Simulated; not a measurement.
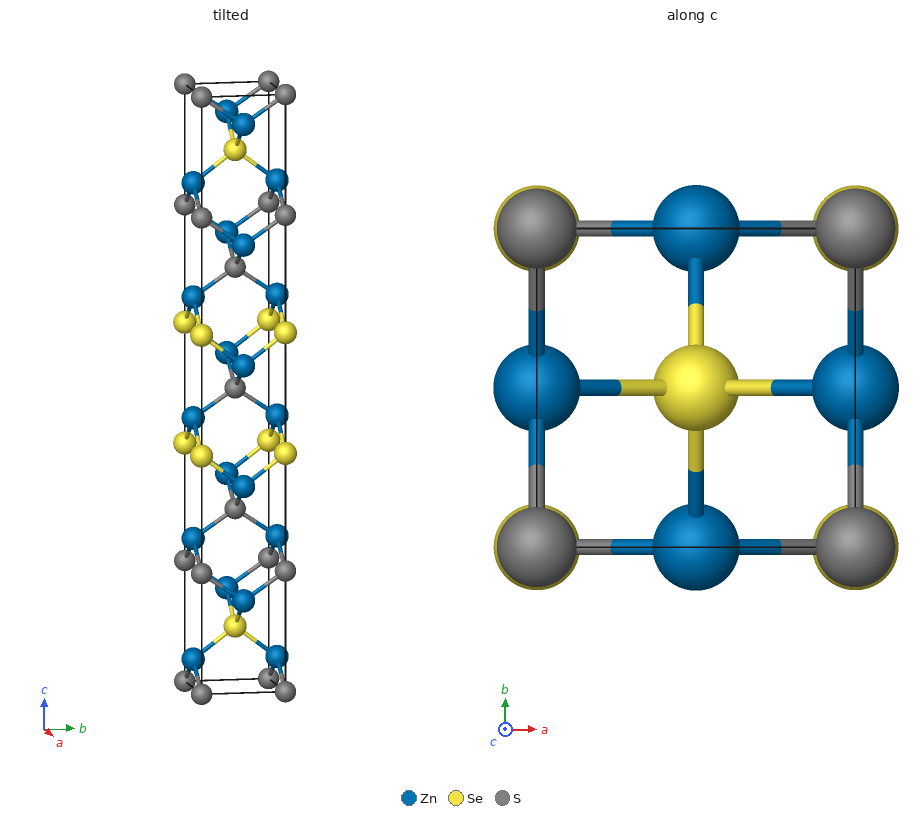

A ball-and-stick rendering, viewed slightly off an axis and along the c axis. The parallelepiped is the conventional unit cell.

Zn$_{5}$Se$_{2}$S$_{3}$, space group I-4m2 (No. 119), a = 3.931 Å, b = 3.931 Å, c = 27.790 Å, α = 90.00°, β = 90.00°, γ = 90.00°. The structure was taken from a structure type filled with these elements by a generator (whether the compound takes this form wasn't checked). Earlier steps of the study, as a rule a relaxation of our own, may have changed the cell and positions, so they can lie some per cent off the listed ones. It was run through an electronic-structure code as a DFT input.

This one geometry was computed with an electronic-structure code (DFT, plane waves, PAW) at three levels of theory: r2SCAN, PBE and PBEsol.

Which level gives the highest pressure at this volume, and what does that say about its equilibrium volume?

Highest: PBE (0.0 GPa), which points to the largest equilibrium volume. Lowest, with the smallest volume: PBEsol (-3.3 GPa). Levels within 0.5 GPa of each other can't be told apart.

How does the band gap change with the level of theory?

PBEsol: a gap of 1.44 eV, direct; PBE: a gap of 1.56 eV, direct; r2SCAN: a gap of 2.11 eV, direct.

Collect the results in a table.

| level | cutoff (eV) | k-mesh of the run's cell | gap (eV) | pressure (GPa) |
| --- | --- | --- | --- | --- |
| r2SCAN | 500 | 10×10×10 | 2.11 | -2.2 |
| PBE | 420 | 10×10×10 | 1.56 | 0.0 |
| PBEsol | 420 | 10×10×10 | 1.44 | -3.3 |

Gaps are taken on the k-mesh, the band path or extra points of each run.

Wall time of the runs with 10 atoms in the input: PBE single point, 4.8 min; PBEsol single point, 5 min; r2SCAN single point, 7.8 min. They ran on 4 threads of Arm Neoverse V2. Launch command: `dft run input.yaml --threads 4 --pin off --max-ram 8192MiB --backend cpu --events-out ev --progress --plain --runs-dir out`. The times give a sense of scale, and aren't a controlled comparison. The hosts were shared, and the program was a development build.
